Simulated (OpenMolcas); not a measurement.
**Excited-state calculation of InNH₃Cl (part 1 of 4)**

InNH₃Cl, computed with MC-PDFT (trevPBE)/ANO-RCC-VDZP, DKH2 (OpenMolcas 26.06).

The geometry comes from this level: PBE0-D4/def2-TZVP.

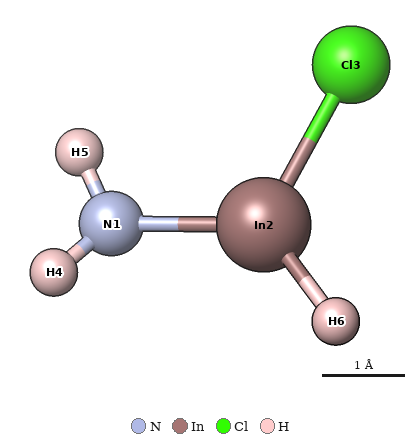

The input geometry (ball-and-stick view, seen at a tilt; atoms are numbered from 1 in the order of the input). Sticks mark near contacts.

### The input
```
>>> EXPORT MOLCAS_PRINT=2

&GATEWAY
 COORD
 6
 bohr
 N     -1.92903243     0.35545748    -0.95261094
 In     1.49685206     0.28081330     0.61964120
 Cl     1.87234064    -3.34670497     3.11653632
 H     -2.30433204     1.43883747    -2.47213972
 H     -2.94457125    -1.25572301    -0.99550772
 H      3.88811150     2.40637725     0.59677551
 BASIS=ANO-RCC-VDZP
 GROUP=NoSym
 RICD

&SEWARD

&RASSCF
 FILEORB=$CurrDir/step2.RasOrb
 SPIN=1
 NACTEL=6 0 0
 INACTIVE=35
 RAS2=5
 CIROOT=5 5 1
 ORBLISTING=Nothing
 ORBAPPEAR=Compact

&MCPDFT
 KSDFT=T:revPBE
```

Command:
```bash
export MOLCAS_MEM=1860
pymolcas step7.inp > step7.log
```

### The program's output
```
--- Start Module: gateway ---

                                              &GATEWAY

                       available to each process: 1.9 GB of memory, 1 thread

++    Symmetry information:
      ---------------------

                    Character Table for C1

                             E
                    a        1  x, y, xy, Rz, z, xz, Ry, yz, Rx, I
--

++    Basis set information:
      ----------------------

      Basis set label: N.ANO-RCC...3S2P1D.

      Electronic valence basis set:
      ------------------
      Associated Effective Charge   7.000000 au
      Associated Actual Charge      7.000000 au
      Nuclear Model: Point charge

      Shell  nPrim  nBasis  Cartesian Spherical Contaminant
         s      14       3        X
         p       9       2        X
         d       4       1                 X

      Basis set label: IN.ANO-RCC...6S5P3D1F.

      Electronic valence basis set:
      ------------------
      Associated Effective Charge  49.000000 au
      Associated Actual Charge     49.000000 au
      Nuclear Model: Point charge

      Shell  nPrim  nBasis  Cartesian Spherical Contaminant
         s      22       6        X
         p      19       5        X
         d      13       3                 X
         f       5       1                 X

      Basis set label: CL.ANO-RCC...4S3P1D.

      Electronic valence basis set:
      ------------------
      Associated Effective Charge  17.000000 au
      Associated Actual Charge     17.000000 au
      Nuclear Model: Point charge

      Shell  nPrim  nBasis  Cartesian Spherical Contaminant
         s      17       4        X
         p      12       3        X
         d       5       1                 X

      Basis set label: H.ANO-RCC...2S1P.

      Electronic valence basis set:
      ------------------
      Associated Effective Charge   1.000000 au
      Associated Actual Charge      1.000000 au
      Nuclear Model: Point charge

      Shell  nPrim  nBasis  Cartesian Spherical Contaminant
         s       8       2        X
         p       4       1        X
--

++    Molecular structure info:
      -------------------------

                    ************************************************
                    **** Cartesian Coordinates / bohr, angstrom ****
                    ************************************************

     Center  Label                x              y              z                     x              y              z
        1      N1              -1.929032       0.355457      -0.952611             -1.020800       0.188100      -0.504100
        2      IN2              1.496852       0.280813       0.619641              0.792100       0.148600       0.327900
        3      CL3              1.872341      -3.346705       3.116536              0.990800      -1.771000       1.649200
        4      H4              -2.304332       1.438837      -2.472140             -1.219400       0.761400      -1.308200
        5      H5              -2.944571      -1.255723      -0.995508             -1.558200      -0.664500      -0.526800
        6      H6               3.888111       2.406377       0.596776              2.057500       1.273400       0.315800

                    ***************************************
                    *    InterNuclear Distances / bohr    *
                    ***************************************

               1 N1            2 IN2           3 CL3           4 H4            5 H5            6 H6
    1 N1       0.000000
    2 IN2      3.770177        0.000000
    3 CL3      6.686883        4.419770        0.000000
    4 H4       1.903557        5.034792        8.460456        0.000000
    5 H5       1.905010        4.969496        6.669614        3.138631        0.000000
    6 H6       6.359720        3.199479        6.596248        6.978591        7.914032        0.000000

                    *******************************************
                    *    InterNuclear Distances / angstrom    *
                    *******************************************

               1 N1            2 IN2           3 CL3           4 H4            5 H5            6 H6
    1 N1       0.000000
    2 IN2      1.995092        0.000000
    3 CL3      3.538546        2.338841        0.000000
    4 H4       1.007319        2.664297        4.477080        0.000000
    5 H5       1.008088        2.629744        3.529408        1.660892        0.000000
    6 H6       3.365419        1.693091        3.490584        3.692911        4.187925        0.000000

                    **************************************
                    *    Valence Bond Angles / degree    *
                    **************************************
                          Atom centers                 Phi
                      4 H4       1 N1       5 H5       110.99
--

            Nuclear Potential Energy            348.32821142 au

--- Stop Module: gateway /rc=_RC_ALL_IS_WELL_ ---
--- Module gateway spent 8 seconds ---

--- Start Module: seward ---

                                              &SEWARD

                       available to each process: 1.9 GB of memory, 1 thread

               SEWARD will generate:
                  Multipole Moment integrals up to order  2
                  Kinetic Energy integrals
                  Nuclear Attraction integrals (point charge)
                  One-Electron Hamiltonian integrals
                  Velocity integrals
                  Relativistic Douglas-Kroll-Hess integrals:
                    - Parametrization         : EXP
                    - DKH order of Hamiltonian: 2
                    - DKH order of Properties : 0
                         - multipole moment operators
                         - electric potential operators
                         - contact operators
                  Orbital angular momentum around (  1.2528  -0.4624   0.9823 )
                  Velocity quadrupole around (  1.2528  -0.4624   0.9823 )
                  Atomic mean-field integrals
                  RI decomposed two-electron repulsion integrals stored Cholesky style
                   - acCD auxiliary basis
                   - CD Threshold:   1.00E-04

                   Integrals are discarded if absolute value <: 1.00E-14
                   Integral cutoff threshold is set to       <: 1.00E-16

            Nuclear Potential Energy            348.32821142 au

      Basis set specifications :
      Symmetry species         a
      Basis functions           90

--- Stop Module: seward /rc=_RC_ALL_IS_WELL_ ---
--- Module seward spent 5 seconds ---

--- Start Module: rasscf ---

                                              &RASSCF

                       available to each process: 1.9 GB of memory, 1 thread

      Header of the ONEINT file:
      --------------------------

      OrdInt status: non-squared

      Cartesian coordinates in angstrom:
      -----------------------------------------------------
      No.  Label        X            Y            Z
      -----------------------------------------------------
       1   N1        -1.02080000   0.18810000  -0.50410000
       2   IN2        0.79210000   0.14860000   0.32790000
       3   CL3        0.99080000  -1.77100000   1.64920000
       4   H4        -1.21940000   0.76140000  -1.30820000
       5   H5        -1.55820000  -0.66450000  -0.52680000
       6   H6         2.05750000   1.27340000   0.31580000
      -----------------------------------------------------
      Nuclear repulsion energy =  348.32821142

++    Wave function specifications:
      -----------------------------

      Number of closed shell electrons          70
      Number of electrons in active shells       6
      Max number of holes in RAS1 space          0
      Max nr of electrons in RAS3 space          0
      Number of inactive orbitals               35
      Number of active orbitals                  5
      Number of secondary orbitals              50
      Spin quantum number                      0.0
      State symmetry                             1
--

++    Orbital specifications:
      -----------------------

      Symmetry species                           1
                                                 a
      Frozen orbitals                            0
      Inactive orbitals                         35
      Active orbitals                            5
      RAS1 orbitals                              0
      RAS2 orbitals                              5
      RAS3 orbitals                              0
      Secondary orbitals                        50
      Deleted orbitals                           0
      Number of basis functions                 90
--

++    CI expansion specifications:
      ----------------------------

      Number of CSFs                            50
      Number of spin combinations               55
      Number of determinants                   100
      Number of root(s) required                 5
      Root chosen for geometry opt.              5
      CI roots used                              1     2     3     4     5
      weights                                0.200 0.200 0.200 0.200 0.200
      highest root included in the CI            5
      max. size of the explicit Hamiltonian     50
--

++    Optimization specifications:
      ----------------------------

      RASSCF algorithm: LK RI/DF
      Maximum number of macro iterations       200
      Maximum number of SX iterations          100
      Threshold for RASSCF energy            1.000E-08
      Threshold for max MO rotation          1.000E-01
      Threshold for max BLB element          1.000E-04
      Level shift parameter                  5.000E-01
      Make Quasi-Newton update
--

      The MO-coefficients are taken from the file:
      step2.RasOrb
      Title: RASSCF average (pseudo-natural) orbitals

      Total molecular charge    0.00

      ************************************************************************************************************************
      *                                            Wave function control section                                             *
      ************************************************************************************************************************

                                         RASSCF iterations: Energy and convergence statistics
                                         ----------------------------------------------------

          iter iter root      energy       change     param      element    value   shift minimum  type update hh:mm:ss
 Nr of preliminary CI iterations:   1
      Total energies have been shifted. Add                -6000.00 au
        1   1    3    0  -394.10481488    0.00E+00   1.09E-05   39  42 1  3.94E-06   0.38   0.00    SX    NO    0:00:00
        2   1    3    0  -394.10481488   -4.68E-10   9.42E-06   39  42 1  3.41E-06   0.38   0.00    SX    NO    0:00:00
        3   1    3    0  -394.10481488   -1.38E-10   8.09E-06   39  42 1  2.93E-06   0.38   0.00    SX    NO    0:00:00
        4   1    3    0  -394.10481488   -1.50E-10   6.95E-06   39  42 1  2.51E-06   0.38   0.00    SX    NO    0:00:00
      Convergence after  4 iterations
        5   1    3    0  -394.10481488   -7.19E-11   6.95E-06   39  42 1  2.16E-06   0.38   0.00    SX    NO    0:00:00

      ************************************************************************************************************************
                                                      Wave function printout:
                       occupation of active orbitals, and spin coupling of open shells (u,d: Spin up or down)
      ************************************************************************************************************************

      Note: transformation to natural orbitals
      has been made, which may change the order of the CSFs.

      printout of CI-coefficients larger than  0.05 for root  1
      energy=   -6394.301244
      conf/sym  11111     Coeff  Weight
             1  22200  -0.95489 0.91182
             2  22ud0   0.24029 0.05774
             9  2u20d   0.11870 0.01409
            11  2uudd   0.06154 0.00379
            26  20202   0.06709 0.00450

      printout of CI-coefficients larger than  0.05 for root  2
      energy=   -6394.106212
      conf/sym  11111     Coeff  Weight
             1  22200   0.21379 0.04570
             2  22ud0   0.92156 0.84928
             3  22020   0.09410 0.00885
             4  22u0d  -0.10921 0.01193
             7  2u2d0   0.08736 0.00763
             9  2u20d  -0.22022 0.04850
            10  2udud   0.07178 0.00515
            11  2uudd   0.11260 0.01268

      printout of CI-coefficients larger than  0.05 for root  3
      energy=   -6394.086160
      conf/sym  11111     Coeff  Weight
             1  22200   0.05601 0.00314
             2  22ud0   0.07568 0.00573
             4  22u0d   0.97231 0.94539
             5  220ud   0.07236 0.00524
             7  2u2d0   0.11503 0.01323
             9  2u20d  -0.06031 0.00364
            13  2ud02   0.13022 0.01696
            16  u2d20   0.05498 0.00302

      printout of CI-coefficients larger than  0.05 for root  4
      energy=   -6394.032644
      conf/sym  11111     Coeff  Weight
             2  22ud0   0.09711 0.00943
             4  22u0d   0.11644 0.01356
             7  2u2d0  -0.91769 0.84215
            15  u22d0   0.29222 0.08539
            16  u2d20  -0.08324 0.00693
            30  ud2ud  -0.14242 0.02028
            41  uu2dd   0.10393 0.01080
            48  0u2d2   0.05341 0.00285

      printout of CI-coefficients larger than  0.05 for root  5
      energy=   -6393.997814
      conf/sym  11111     Coeff  Weight
             7  2u2d0   0.32682 0.10681
             8  2ud20   0.08211 0.00674
            15  u22d0   0.90163 0.81293
            16  u2d20  -0.16999 0.02890
            24  202ud   0.11634 0.01354
            30  ud2ud  -0.08251 0.00681
            41  uu2dd   0.09468 0.00896
            45  u02d2   0.06455 0.00417

      Natural orbitals and occupation numbers for root  1
      sym 1:   1.997656   1.982414   1.972698   0.018217   0.029015

      Natural orbitals and occupation numbers for root  2
      sym 1:   1.991050   1.941774   1.367248   0.633427   0.066501

      Natural orbitals and occupation numbers for root  3
      sym 1:   1.996491   1.982607   1.104311   0.023923   0.892669

      Natural orbitals and occupation numbers for root  4
      sym 1:   1.947586   1.054292   1.976823   0.964580   0.056718

      Natural orbitals and occupation numbers for root  5
      sym 1:   1.043823   1.921197   1.974595   1.016117   0.044268

      ************************************************************************************************************************
      *                                                    Final results                                                     *
      ************************************************************************************************************************

++    Final optimization conditions:
      ------------------------------

      Average CI energy                           -6394.10481488
      RASSCF energy for state  5                  -6393.99781416
      Super-CI energy                                -0.00000000
      RASSCF energy change                           -0.00000000
      Max change in MO coefficients               8.447E-06
      Max non-diagonal density matrix element     6.951E-06
      Maximum BLB matrix element                  2.159E-06
      (orbital pair  39,  42 in symmetry   1)
      Norm of electronic gradient            1.471E-01
--

      Final state energy(ies):
      ------------------------

::    RASSCF root number  1 Total energy:  -6394.30124360
::    RASSCF root number  2 Total energy:  -6394.10621240
::    RASSCF root number  3 Total energy:  -6394.08615989
::    RASSCF root number  4 Total energy:  -6394.03264433
::    RASSCF root number  5 Total energy:  -6393.99781416
      Von Neumann Entropy (Root   1) =  0.18422

      Mulliken population analysis for root number:  1
      -----------------------------------------------
```

Cost: the OpenMolcas run behind this (6 atoms in its input) took 26 s of wall time on one thread of AMD EPYC 7R43 (Zen 3). The host was shared with other jobs, which can slow a run.
